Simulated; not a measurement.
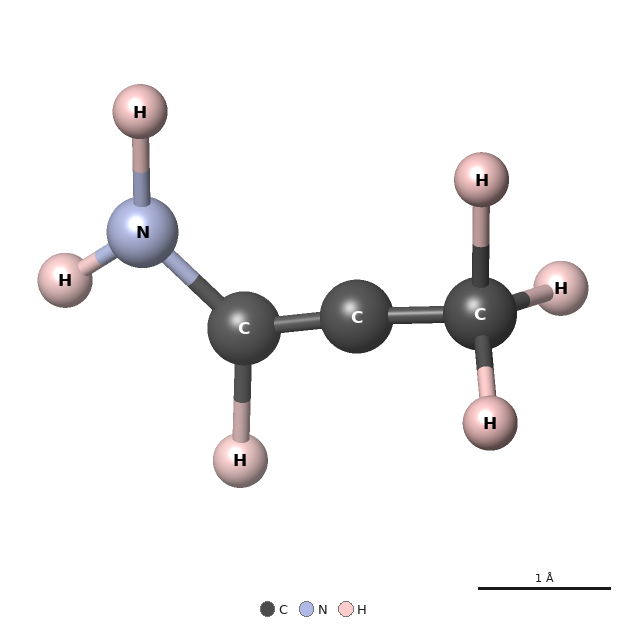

Starting geometry of the run.

The calculation was set up as follows.

```yaml
crystal:
  periodic: [false, false, false]
  atoms:
    - {symbol: C, position_ang: [-0.973682, 0.507924, -0.630450]}
    - {symbol: C, position_ang: [-0.282503, -0.034100, -0.166971]}
    - {symbol: C, position_ang: [0.311585, -0.610527, 0.257918]}
    - {symbol: N, position_ang: [1.211972, -0.243163, 0.739308]}
    - {symbol: H, position_ang: [-0.880686, 0.239685, -1.696245]}
    - {symbol: H, position_ang: [-1.869773, 0.456184, 0.014453]}
    - {symbol: H, position_ang: [-0.527355, 1.626612, -0.514987]}
    - {symbol: H, position_ang: [-0.113701, -1.723453, 0.151337]}
    - {symbol: H, position_ang: [1.635442, 0.749046, 0.857352]}
    - {symbol: H, position_ang: [1.488702, -0.968209, 0.988285]}
basis:
  gaussian: {orbitals: def2-SVP}
total_charge: 1
hamiltonian: {xc: pbe, dispersion: d4}
relax: {f_tol: 0.03, max_steps: 250}
```

Command:

```sh
dft run in.yaml --threads 2 --pin off --events-out ev --progress --plain --max-ram 4352MiB
```

Output (its end):

```
mean field -4679.48476479 eV, -171.9678932373 hartree, gradient 2.6e-5 eV, S^2 0.000000; 2 other end points of the search recorded, 0 dependent functions left out
the calculation of the forces begins
reference -4679.48479544 eV, -171.9678943637 hartree; 15, 15 occupied and 71, 71 virtual orbitals, 994 factors
Total energy: -4679.59901482 eV, -171.9720918486 hartree
Atom 0 at    -1.410122     0.713220    -0.908786 Å, force     0.001299     0.005723     0.003038 eV/Å
Atom 1 at    -0.375492     0.043545    -0.231953 Å, force     0.001057    -0.001297     0.001948 eV/Å
Atom 2 at     0.536952    -0.665018     0.392834 Å, force    -0.008281    -0.001828    -0.004010 eV/Å
Atom 3 at     1.695674    -0.512112     1.050531 Å, force     0.007602    -0.005126     0.005134 eV/Å
Atom 4 at    -1.468057     0.542282    -2.006702 Å, force     0.000289    -0.001860    -0.000681 eV/Å
Atom 5 at    -2.396526     0.737052    -0.394251 Å, force    -0.000155    -0.003279    -0.000654 eV/Å
Atom 6 at    -1.009349     1.771130    -0.804994 Å, force     0.001194    -0.000461    -0.001279 eV/Å
Atom 7 at     0.128993    -1.710825     0.285731 Å, force     0.002440     0.003719     0.001248 eV/Å
Atom 8 at     2.120877     0.405879     1.183587 Å, force    -0.002231    -0.000869    -0.000766 eV/Å
Atom 9 at     2.177051    -1.325153     1.434003 Å, force    -0.003214     0.005278    -0.003978 eV/Å
Dipole moment:     0.010855     0.065448     0.001765 e Å
```

Time and hardware: the calculation behind this (10 atoms in its input) took 7.5 s on 2 threads of AMD EPYC 9R45. The host was shared, and the program was a development build.
